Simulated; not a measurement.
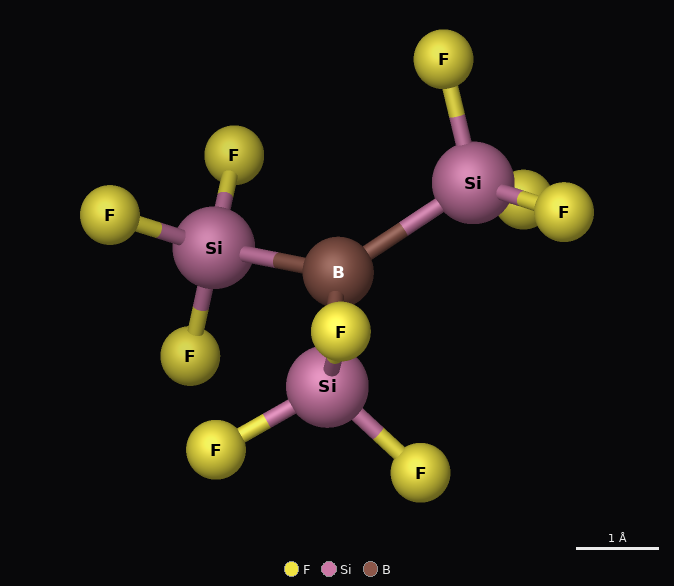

The picture shows the input geometry.

Input:

```yaml
crystal:
  periodic: [false, false, false]
  atoms:
    - {symbol: F, position_ang: [-0.020968, 1.828440, -2.385567]}
    - {symbol: Si, position_ang: [-0.638554, 0.490983, -1.827713]}
    - {symbol: F, position_ang: [-0.263417, -0.659280, -2.838030]}
    - {symbol: F, position_ang: [-2.204245, 0.670780, -1.795897]}
    - {symbol: B, position_ang: [0.001697, -0.002792, 0.000315]}
    - {symbol: Si, position_ang: [1.305326, 1.173762, 0.955206]}
    - {symbol: F, position_ang: [0.675807, 2.607784, 1.133791]}
    - {symbol: F, position_ang: [2.625792, 1.283431, 0.101402]}
    - {symbol: F, position_ang: [1.710349, 0.654791, 2.386302]}
    - {symbol: Si, position_ang: [-0.661933, -1.672894, 0.875430]}
    - {symbol: F, position_ang: [-1.387371, -1.298227, 2.223758]}
    - {symbol: F, position_ang: [-1.683935, -2.494115, 0.002240]}
    - {symbol: F, position_ang: [0.561852, -2.617463, 1.183362]}
basis:
  gaussian: {orbitals: def2-SVP}
hamiltonian: {xc: {name: BLYP}, dispersion: d3bj}
md: {timestep: 0.5 fs, n_steps: 30, ensemble: nvt_nose_hoover, temperature: 500, initial_velocities: maxwell_boltzmann, seed: 797}
```

Command:

```sh
dft run in.yaml --threads 4 --pin off --events-out ev --progress --plain --max-ram 46080MiB --backend cuda --devices 0, --max-vram 37GiB
```

What the program printed (its end):

```
mean field -48745.06293712 eV, -1791.3480223488 hartree, gradient 2.1e-5 eV, S^2 0.000000; 1 other end points of the search recorded, 0 dependent functions left out
the calculation of the forces begins
reference -48745.06331444 eV, -1791.3480362149 hartree; 64, 64 occupied and 130, 130 virtual orbitals, 2074 factors
md step    30: t =    15.00 fs  T =   486.6 K  F+E_penalty+E_count = -48745.89132453 eV  E_kin = 0.691838 eV  conserved = -48745.19799702 eV  (33 SCF iters)
Total energy: -48745.89170185 eV, -1791.3784788908 hartree
Atom 0 at     0.021446     1.882517    -2.358333 Å, force    -0.194091    -0.492021     0.380829 eV/Å
Atom 1 at    -0.611481     0.506785    -1.729182 Å, force    -1.162019     0.034214    -3.441169 eV/Å
Atom 2 at    -0.265045    -0.702972    -2.840049 Å, force    -0.085486     0.992193     1.207861 eV/Å
Atom 3 at    -2.259324     0.662860    -1.800665 Å, force     1.029426    -0.021780     0.381443 eV/Å
Atom 4 at     0.005018     0.016767    -0.002635 Å, force    -0.064182    -0.436775     0.793511 eV/Å
Atom 5 at     1.260727     1.135707     0.969066 Å, force     0.740251     1.357072     0.978396 eV/Å
Atom 6 at     0.661586     2.693265     1.050469 Å, force     0.575620    -1.388223     0.016258 eV/Å
Atom 7 at     2.605394     1.128010     0.008546 Å, force    -0.584389    -0.002334     0.744438 eV/Å
Atom 8 at     1.614006     0.647201     2.521179 Å, force    -0.165027     0.480406    -1.445777 eV/Å
Atom 9 at    -0.640886    -1.638149     0.807984 Å, force    -0.642300    -1.371489     1.173084 eV/Å
Atom 10 at    -1.306229    -1.212185     2.274193 Å, force     0.287103    -0.313054    -1.198507 eV/Å
Atom 11 at    -1.719427    -2.558822    -0.048884 Å, force     0.750224     0.803677     0.659275 eV/Å
Atom 12 at     0.654362    -2.593330     1.140141 Å, force    -0.485131     0.358113    -0.249641 eV/Å
Dipole moment:     0.056584     0.024375     0.117417 e Å
```

The run converged.

Timing: the run behind this (13 atoms in its input) took 31 s on one NVIDIA H100 GPU, with 4 threads of AMD EPYC 7R13. The host and GPU were shared with other jobs. The program was a development build.
